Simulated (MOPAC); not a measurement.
Run report: C₉H₁₈O (charge +1), geometry relaxation (part 1 of 2)

- system: C₉H₁₈O (2,6-dimethyl-4-heptanone), charge +1, multiplicity 2
- method: PM6-D3, unrestricted, dispersion D3 (MOPAC 23.2.5)

The geometry was optimised with PM6-D3.

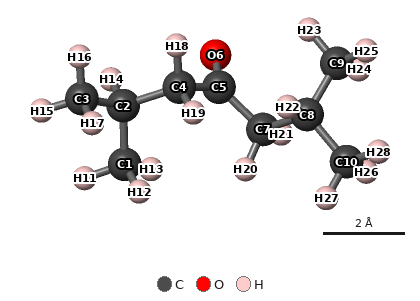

**Figure 1.** The starting structure (ball-and-stick view, seen on its broad side; atoms are numbered from 1 in the order of the input). Bond lengths as drawn: C–C 1.51 to 1.55 Å, C–H 1.09 to 1.12 Å and C–O 1.21 Å.

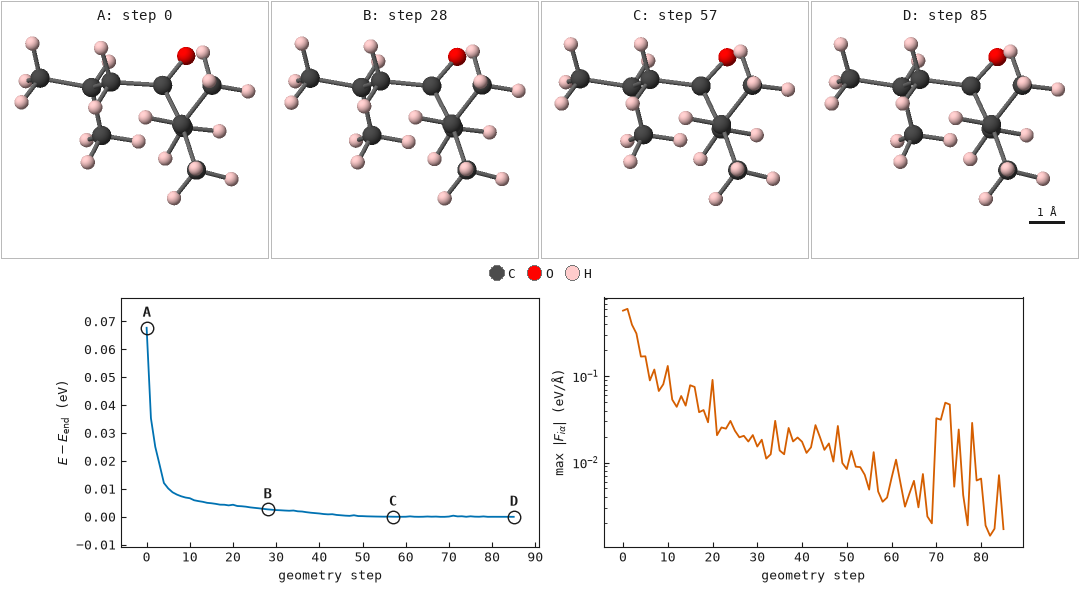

**Figure 2.** Frames of the relaxation (ball-and-stick view, seen at a tilt) above the curves, on which the letters mark them (steps are counted from 0).

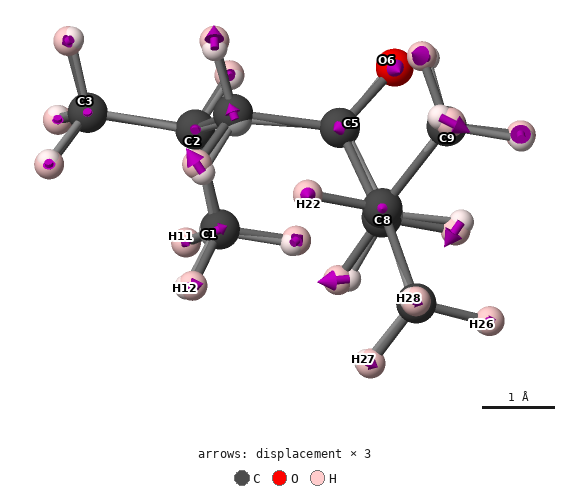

**Figure 3.** Start (faint) and end (solid) with the displacements as pink arrows, magnified 3 times (ball-and-stick view, seen at a tilt). The two geometries are laid on each other by the best rigid fit. The largest moves after the best rigid fit, 0.16 Å, are those of H20 and H25. Largest moves by element: H 0.16 Å, O 0.11 Å, C 0.08 Å. Distances before and after: C5–O6 1.211 → 1.229 Å, C2–C4 1.545 → 1.560 Å, C7–C8 1.544 → 1.557 Å, C4–H19 1.105 → 1.116 Å. Among the angles that change: C4–C5–C7 116.6° → 120.2°, O6–C5–C7 121.7° → 118.4°, H11–C1–H12 107.3° → 105.1°. The energy falls by 0.068 eV in 85 geometry steps. Largest force component: 0.58 eV/Å at the start, 0.0017 eV/Å at the end. (Atoms are counted from 1 in the order of the input.)

The input and output of the run follow.

**Input file (job.mop)**
```
PM6-D3 CYCLES=300 UHF CHARGE=1 DISP DOUBLET GNORM=0.05 AUX(PRECISION=9) THREADS=1
C9H18O

C -0.764791 1 -2.419910 1 -1.092585 1
C -1.766629 1 -1.670621 1 -0.206578 1
C -2.348291 1 -2.602368 1 0.861764 1
C -1.100000 1 -0.450272 1 0.467136 1
C -0.674764 1 0.562104 1 -0.575341 1
O -1.484745 1 1.198784 1 -1.211570 1
C 0.814535 1 0.732502 1 -0.785334 1
C 1.453380 1 1.543483 1 0.363031 1
C 0.922782 1 2.980505 1 0.368572 1
C 2.979939 1 1.529130 1 0.224196 1
H -1.220523 1 -3.314007 1 -1.533617 1
H 0.113124 1 -2.747666 1 -0.526418 1
H -0.415482 1 -1.794855 1 -1.921913 1
H -2.603382 1 -1.294162 1 -0.850694 1
H -2.847817 1 -3.463902 1 0.403978 1
H -3.090252 1 -2.088523 1 1.482770 1
H -1.571227 1 -2.992401 1 1.527880 1
H -1.823699 1 0.032012 1 1.155967 1
H -0.253560 1 -0.777085 1 1.097367 1
H 1.301360 1 -0.257216 1 -0.874660 1
H 0.993449 1 1.248468 1 -1.751344 1
H 1.183096 1 1.058720 1 1.334833 1
H -0.173124 1 3.007991 1 0.417461 1
H 1.208358 1 3.520267 1 -0.542190 1
H 1.309504 1 3.547300 1 1.221305 1
H 3.303068 1 1.969482 1 -0.726135 1
H 3.381663 1 0.511749 1 0.269949 1
H 3.453991 1 2.107286 1 1.025589 1
```

Run as:
```bash
mopac job.mop
```

**Log**
```
MOPAC v23.2.5
PM6-D3 CALCULATION RESULTS

 *  PM6-D3     - CORRECT DISPERSION USING D3 METHOD
 *  DOUBLET    - SPIN STATE DEFINED AS A DOUBLET
 *  UHF        - UNRESTRICTED HARTREE-FOCK CALCULATION
 *
 *
 *
 *                 CHARGE ON SYSTEM = +1
 *
 *
 *
 *  THREADS=1  - MULTI-THREADING NOT USED
 *  CYCLES=    - DO A MAXIMUM OF 300 STEPS
 *  GNORM      - EXIT WHEN GRADIENT NORM DROPS BELOW 0.050
 *  AUX        - OUTPUT AUXILIARY INFORMATION
 *  DISP       - PRINT DISPERSION AND HYDROGEN BOND ENERGIES
PM6-D3 CYCLES=300 UHF CHARGE=1 DISP DOUBLET GNORM=0.05 AUX(PRECISION=9) THREADS=1
 C9H18O

   ATOM   CHEMICAL          X               Y               Z
  NUMBER   SYMBOL      (ANGSTROMS)     (ANGSTROMS)     (ANGSTROMS)

     1       C         -0.76479100  *  -2.41991000  *  -1.09258500  *
     2       C         -1.76662900  *  -1.67062100  *  -0.20657800  *
     3       C         -2.34829100  *  -2.60236800  *   0.86176400  *
     4       C         -1.10000000  *  -0.45027200  *   0.46713600  *
     5       C         -0.67476400  *   0.56210400  *  -0.57534100  *
     6       O         -1.48474500  *   1.19878400  *  -1.21157000  *
     7       C          0.81453500  *   0.73250200  *  -0.78533400  *
     8       C          1.45338000  *   1.54348300  *   0.36303100  *
     9       C          0.92278200  *   2.98050500  *   0.36857200  *
    10       C          2.97993900  *   1.52913000  *   0.22419600  *
    11       H         -1.22052300  *  -3.31400700  *  -1.53361700  *
    12       H          0.11312400  *  -2.74766600  *  -0.52641800  *
    13       H         -0.41548200  *  -1.79485500  *  -1.92191300  *
    14       H         -2.60338200  *  -1.29416200  *  -0.85069400  *
    15       H         -2.84781700  *  -3.46390200  *   0.40397800  *
    16       H         -3.09025200  *  -2.08852300  *   1.48277000  *
    17       H         -1.57122700  *  -2.99240100  *   1.52788000  *
    18       H         -1.82369900  *   0.03201200  *   1.15596700  *
    19       H         -0.25356000  *  -0.77708500  *   1.09736700  *
    20       H          1.30136000  *  -0.25721600  *  -0.87466000  *
    21       H          0.99344900  *   1.24846800  *  -1.75134400  *
    22       H          1.18309600  *   1.05872000  *   1.33483300  *
    23       H         -0.17312400  *   3.00799100  *   0.41746100  *
    24       H          1.20835800  *   3.52026700  *  -0.54219000  *
    25       H          1.30950400  *   3.54730000  *   1.22130500  *
    26       H          3.30306800  *   1.96948200  *  -0.72613500  *
    27       H          3.38166300  *   0.51174900  *   0.26994900  *
    28       H          3.45399100  *   2.10728600  *   1.02558900  *

          CARTESIAN COORDINATES

    NO.       ATOM           X           Y           Z

     1         C         -0.7648     -2.4199     -1.0926
     2         C         -1.7666     -1.6706     -0.2066
     3         C         -2.3483     -2.6024      0.8618
     4         C         -1.1000     -0.4503      0.4671
     5         C         -0.6748      0.5621     -0.5753
     6         O         -1.4847      1.1988     -1.2116
     7         C          0.8145      0.7325     -0.7853
     8         C          1.4534      1.5435      0.3630
     9         C          0.9228      2.9805      0.3686
    10         C          2.9799      1.5291      0.2242
    11         H         -1.2205     -3.3140     -1.5336
    12         H          0.1131     -2.7477     -0.5264
    13         H         -0.4155     -1.7949     -1.9219
    14         H         -2.6034     -1.2942     -0.8507
    15         H         -2.8478     -3.4639      0.4040
    16         H         -3.0903     -2.0885      1.4828
    17         H         -1.5712     -2.9924      1.5279
    18         H         -1.8237      0.0320      1.1560
    19         H         -0.2536     -0.7771      1.0974
    20         H          1.3014     -0.2572     -0.8747
    21         H          0.9934      1.2485     -1.7513
    22         H          1.1831      1.0587      1.3348
    23         H         -0.1731      3.0080      0.4175
    24         H          1.2084      3.5203     -0.5422
    25         H          1.3095      3.5473      1.2213
    26         H          3.3031      1.9695     -0.7261
    27         H          3.3817      0.5117      0.2699
    28         H          3.4540      2.1073      1.0256

           Empirical Formula: C9 H18 O  =    28 atoms

      MOLECULAR POINT GROUP   :   C1

 DOUBLET STATE CALCULATION

          UHF CALCULATION, NO. OF ALPHA ELECTRONS =   30
                           NO. OF BETA  ELECTRONS =   29

          Geometry optimization using EF

          DIAGONAL MATRIX USED AS START HESSIAN

 CYCLE:     1 TIME:   0.051 TIME LEFT:  2.00D  GRAD.:    50.668 HEAT:  118.8785
 CYCLE:     2 TIME:   0.055 TIME LEFT:  2.00D  GRAD.:    28.011 HEAT:  118.1310
 CYCLE:     3 TIME:   0.016 TIME LEFT:  2.00D  GRAD.:    26.975 HEAT:  117.8951
 CYCLE:     4 TIME:   0.016 TIME LEFT:  2.00D  GRAD.:    21.692 HEAT:  117.7474
 CYCLE:     5 TIME:   0.023 TIME LEFT:  2.00D  GRAD.:    11.435 HEAT:  117.5965
 CYCLE:     6 TIME:   0.020 TIME LEFT:  2.00D  GRAD.:     8.003 HEAT:  117.5512
 CYCLE:     7 TIME:   0.012 TIME LEFT:  2.00D  GRAD.:     6.431 HEAT:  117.5195
 CYCLE:     8 TIME:   0.023 TIME LEFT:  2.00D  GRAD.:     5.656 HEAT:  117.5005
 CYCLE:     9 TIME:   0.027 TIME LEFT:  2.00D  GRAD.:     4.113 HEAT:  117.4863
 CYCLE:    10 TIME:   0.016 TIME LEFT:  2.00D  GRAD.:     5.064 HEAT:  117.4760
 CYCLE:    11 TIME:   0.012 TIME LEFT:  2.00D  GRAD.:     6.505 HEAT:  117.4703
 CYCLE:    12 TIME:   0.012 TIME LEFT:  2.00D  GRAD.:     4.320 HEAT:  117.4535
 CYCLE:    13 TIME:   0.020 TIME LEFT:  2.00D  GRAD.:     3.479 HEAT:  117.4464
 CYCLE:    14 TIME:   0.016 TIME LEFT:  2.00D  GRAD.:     4.014 HEAT:  117.4407
 CYCLE:    15 TIME:   0.012 TIME LEFT:  2.00D  GRAD.:     3.661 HEAT:  117.4323
 CYCLE:    16 TIME:   0.012 TIME LEFT:  2.00D  GRAD.:     4.344 HEAT:  117.4287
 CYCLE:    17 TIME:   0.012 TIME LEFT:  2.00D  GRAD.:     4.083 HEAT:  117.4236
 CYCLE:    18 TIME:   0.020 TIME LEFT:  2.00D  GRAD.:     2.380 HEAT:  117.4172
 CYCLE:    19 TIME:   0.012 TIME LEFT:  2.00D  GRAD.:     3.186 HEAT:  117.4164
 CYCLE:    20 TIME:   0.012 TIME LEFT:  2.00D  GRAD.:     1.885 HEAT:  117.4111
 CYCLE:    21 TIME:   0.012 TIME LEFT:  2.00D  GRAD.:     5.025 HEAT:  117.4164
 CYCLE:    22 TIME:   0.012 TIME LEFT:  2.00D  GRAD.:     1.422 HEAT:  117.4059
 CYCLE:    23 TIME:   0.012 TIME LEFT:  2.00D  GRAD.:     1.582 HEAT:  117.4040
 CYCLE:    24 TIME:   0.012 TIME LEFT:  2.00D  GRAD.:     1.470 HEAT:  117.4003
 CYCLE:    25 TIME:   0.016 TIME LEFT:  2.00D  GRAD.:     2.198 HEAT:  117.3946
 CYCLE:    26 TIME:   0.016 TIME LEFT:  2.00D  GRAD.:     1.484 HEAT:  117.3907
 CYCLE:    27 TIME:   0.016 TIME LEFT:  2.00D  GRAD.:     1.466 HEAT:  117.3870
 CYCLE:    28 TIME:   0.012 TIME LEFT:  2.00D  GRAD.:     1.474 HEAT:  117.3825
 CYCLE:    29 TIME:   0.016 TIME LEFT:  2.00D  GRAD.:     1.420 HEAT:  117.3783
 CYCLE:    30 TIME:   0.016 TIME LEFT:  2.00D  GRAD.:     1.563 HEAT:  117.3753
 CYCLE:    31 TIME:   0.020 TIME LEFT:  2.00D  GRAD.:     1.126 HEAT:  117.3724
 CYCLE:    32 TIME:   0.016 TIME LEFT:  2.00D  GRAD.:     1.354 HEAT:  117.3707
 CYCLE:    33 TIME:   0.016 TIME LEFT:  2.00D  GRAD.:     0.951 HEAT:  117.3685
 CYCLE:    34 TIME:   0.016 TIME LEFT:  2.00D  GRAD.:     0.979 HEAT:  117.3668
 CYCLE:    35 TIME:   0.016 TIME LEFT:  2.00D  GRAD.:     2.013 HEAT:  117.3687
 CYCLE:    36 TIME:   0.012 TIME LEFT:  2.00D  GRAD.:     1.051 HEAT:  117.3622
 CYCLE:    37 TIME:   0.016 TIME LEFT:  2.00D  GRAD.:     0.884 HEAT:  117.3604
 CYCLE:    38 TIME:   0.020 TIME LEFT:  2.00D  GRAD.:     1.557 HEAT:  117.3549
 CYCLE:    39 TIME:   0.012 TIME LEFT:  2.00D  GRAD.:     1.111 HEAT:  117.3505
 CYCLE:    40 TIME:   0.031 TIME LEFT:  2.00D  GRAD.:     1.474 HEAT:  117.3473
 CYCLE:    41 TIME:   0.012 TIME LEFT:  2.00D  GRAD.:     1.254 HEAT:  117.3442
 CYCLE:    42 TIME:   0.020 TIME LEFT:  2.00D  GRAD.:     0.989 HEAT:  117.3395
 CYCLE:    43 TIME:   0.012 TIME LEFT:  2.00D  GRAD.:     1.096 HEAT:  117.3370
 CYCLE:    44 TIME:   0.023 TIME LEFT:  2.00D  GRAD.:     1.881 HEAT:  117.3382
 CYCLE:    45 TIME:   0.012 TIME LEFT:  2.00D  GRAD.:     1.112 HEAT:  117.3322
 CYCLE:    46 TIME:   0.012 TIME LEFT:  2.00D  GRAD.:     0.817 HEAT:  117.3293
 CYCLE:    47 TIME:   0.016 TIME LEFT:  2.00D  GRAD.:     0.996 HEAT:  117.3264
 CYCLE:    48 TIME:   0.012 TIME LEFT:  2.00D  GRAD.:     0.776 HEAT:  117.3245
 CYCLE:    49 TIME:   0.020 TIME LEFT:  2.00D  GRAD.:     1.915 HEAT:  117.3296
 CYCLE:    50 TIME:   0.016 TIME LEFT:  2.00D  GRAD.:     0.777 HEAT:  117.3230
 CYCLE:    51 TIME:   0.012 TIME LEFT:  2.00D  GRAD.:     0.602 HEAT:  117.3224
 CYCLE:    52 TIME:   0.012 TIME LEFT:  2.00D  GRAD.:     0.779 HEAT:  117.3207
 CYCLE:    53 TIME:   0.016 TIME LEFT:  2.00D  GRAD.:     0.616 HEAT:  117.3198
 CYCLE:    54 TIME:   0.016 TIME LEFT:  2.00D  GRAD.:     0.616 HEAT:  117.3189
 CYCLE:    55 TIME:   0.008 TIME LEFT:  2.00D  GRAD.:     0.481 HEAT:  117.3184
 CYCLE:    56 TIME:   0.016 TIME LEFT:  2.00D  GRAD.:     0.351 HEAT:  117.3178
 CYCLE:    57 TIME:   0.012 TIME LEFT:  2.00D  GRAD.:     0.725 HEAT:  117.3183
 CYCLE:    58 TIME:   0.016 TIME LEFT:  2.00D  GRAD.:     0.357 HEAT:  117.3175
 CYCLE:    59 TIME:   0.012 TIME LEFT:  2.00D  GRAD.:     0.282 HEAT:  117.3171
 CYCLE:    60 TIME:   0.016 TIME LEFT:  2.00D  GRAD.:     0.321 HEAT:  117.3170
 CYCLE:    61 TIME:   0.012 TIME LEFT:  2.00D  GRAD.:     0.430 HEAT:  117.3174
 CYCLE:    62 TIME:   0.031 TIME LEFT:  2.00D  GRAD.:     0.651 HEAT:  117.3205
 CYCLE:    63 TIME:   0.016 TIME LEFT:  2.00D  GRAD.:     0.341 HEAT:  117.3174
 CYCLE:    64 TIME:   0.016 TIME LEFT:  2.00D  GRAD.:     0.214 HEAT:  117.3168
 CYCLE:    65 TIME:   0.012 TIME LEFT:  2.00D  GRAD.:     0.348 HEAT:  117.3173
 CYCLE:    66 TIME:   0.016 TIME LEFT:  2.00D  GRAD.:     0.459 HEAT:  117.3193
 CYCLE:    67 TIME:   0.016 TIME LEFT:  2.00D  GRAD.:     0.255 HEAT:  117.3177
 CYCLE:    68 TIME:   0.016 TIME LEFT:  2.00D  GRAD.:     0.541 HEAT:  117.3186
 CYCLE:    69 TIME:   0.016 TIME LEFT:  2.00D  GRAD.:     0.182 HEAT:  117.3165
 CYCLE:    70 TIME:   0.016 TIME LEFT:  2.00D  GRAD.:     0.148 HEAT:  117.3166
 CYCLE:    71 TIME:   0.062 TIME LEFT:  2.00D  GRAD.:     2.123 HEAT:  117.3189
 CYCLE:    72 TIME:   0.016 TIME LEFT:  2.00D  GRAD.:     1.419 HEAT:  117.3260
 CYCLE:    73 TIME:   0.016 TIME LEFT:  2.00D  GRAD.:     2.951 HEAT:  117.3202
 CYCLE:    74 TIME:   0.047 TIME LEFT:  2.00D  GRAD.:     2.913 HEAT:  117.3213
 CYCLE:    75 TIME:   0.016 TIME LEFT:  2.00D  GRAD.:     0.349 HEAT:  117.3171
 CYCLE:    76 TIME:   0.035 TIME LEFT:  2.00D  GRAD.:     1.405 HEAT:  117.3210
 CYCLE:    77 TIME:   0.016 TIME LEFT:  2.00D  GRAD.:     0.277 HEAT:  117.3180
 CYCLE:    78 TIME:   0.016 TIME LEFT:  2.00D  GRAD.:     0.153 HEAT:  117.3173
 CYCLE:    79 TIME:   0.035 TIME LEFT:  2.00D  GRAD.:     1.989 HEAT:  117.3200
 CYCLE:    80 TIME:   0.016 TIME LEFT:  2.00D  GRAD.:     0.334 HEAT:  117.3166
 CYCLE:    81 TIME:   0.016 TIME LEFT:  2.00D  GRAD.:     0.306 HEAT:  117.3170
 CYCLE:    82 TIME:   0.008 TIME LEFT:  2.00D  GRAD.:     0.126 HEAT:  117.3169
 CYCLE:    83 TIME:   0.012 TIME LEFT:  2.00D  GRAD.:     0.104 HEAT:  117.3168
 CYCLE:    84 TIME:   0.012 TIME LEFT:  2.00D  GRAD.:     0.101 HEAT:  117.3168
 CYCLE:    85 TIME:   0.012 TIME LEFT:  2.00D  GRAD.:     0.310 HEAT:  117.3167
 CYCLE:    86 TIME:   0.012 TIME LEFT:  2.00D  GRAD.:     0.119 HEAT:  117.3167

 HEAT OF FORMATION IS ESSENTIALLY STATIONARY

 -------------------------------------------------------------------------------
 PM6-D3 CYCLES=300 UHF CHARGE=1 DISP DOUBLET GNORM=0.05 AUX(PRECISION=9) THREADS=1
 C9H18O

     GEOMETRY OPTIMISED USING EIGENVECTOR FOLLOWING (EF).
     SCF FIELD WAS ACHIEVED

                              PM6-D3 CALCULATION

          FINAL HEAT OF FORMATION =        117.31666 KCAL/MOL =     490.85290 KJ/MOL

          TOTAL ENERGY            =     -37608.90610 KCAL/MOL = ELECTRONIC ENERGY + CORE-CORE REPULSION
          ENERGY OF ATOMS         =      37734.71809 KCAL/MOL
                              SUM =        125.81198 KCAL/MOL
          DISPERSION ENERGY       =         -8.49533 KCAL/MOL
                              SUM =        117.31666 KCAL/MOL = FINAL HEAT OF FORMATION

          TOTAL ENERGY            =      -1630.87652 EV
          ELECTRONIC ENERGY       =      -9374.62294 EV
          CORE-CORE REPULSION     =       7743.74642 EV
          COSMO AREA              =        205.82 SQUARE ANGSTROMS
          COSMO VOLUME            =        217.58 CUBIC ANGSTROMS

          GRADIENT NORM           =          0.11933          =       0.02255 PER ATOM
          IONIZATION POTENTIAL    =         15.690360 EV
          ALPHA SOMO LUMO (EV)    =        -15.705 -5.889
          BETA  SOMO LUMO (EV)    =        -15.690 -8.290
          NO. OF ALPHA ELECTRONS  =         30
          NO. OF BETA  ELECTRONS  =         29
          MOLECULAR WEIGHT        =        142.2406         POINT GROUP:  C1

          MOLECULAR DIMENSIONS (Angstroms)

            Atom       Atom       Distance
            H    28    H    15     8.48124
            H    23    H    12     4.52822
            H    21    H    17     3.74731

          SCF CALCULATIONS        =        105

          WALL-CLOCK TIME         =      1.516 SECONDS
          COMPUTATION TIME        =      1.477 SECONDS

   ATOM   CHEMICAL          X               Y               Z
  NUMBER   SYMBOL      (ANGSTROMS)     (ANGSTROMS)     (ANGSTROMS)
```
